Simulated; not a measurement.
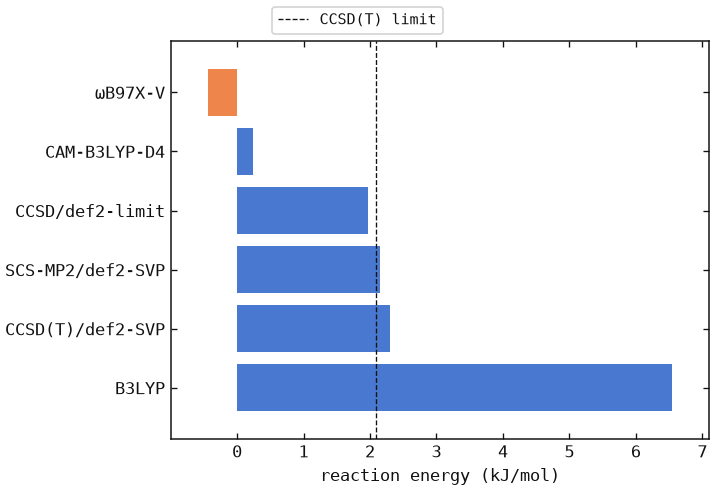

Electronic reaction energy of CH₇AlGe ([AlH2][CH2][GeH3]) + SiH₄O (O[SiH3]) → CH₈GeOSi (O[SiH2][CH2][GeH3]) + AlH₃ ([AlH3]) (SMILES in brackets) at several levels (functionals in def2-TZVPP unless a basis is named), isolated molecules at PBE0-D4 triple-zeta geometries, minima by their frequencies, no zero-point or thermal terms. The line is frozen-core CCSD(T) at the basis limit (MP2 extrapolated from triple and quadruple zeta, plus CCSD(T) less MP2 in a smaller set). No dispersion term is added to B3LYP. The distance of SCS-MP2/def2-SVP and CCSD(T)/def2-SVP to the limit includes basis error.

What range do the values span, the line included?

Answer. From −0.4 kJ/mol (ωB97X-V) to 6.5 kJ/mol (B3LYP).

What do zero-point energy and temperature add?

Answer. Zero-point change −2.9 kJ/mol; at 298.15 K and 1 bar the CCSD(T) limit plus thermal terms gives an enthalpy of reaction of −0.2 and a free energy of 8.0 kJ/mol (harmonic PBE0-D4 modes, ideal gas).

Note: no scalar relativity up to krypton; outer-core shells are correlated without core-valence functions, which makes the correlated values less sure; one conformer of each flexible molecule.
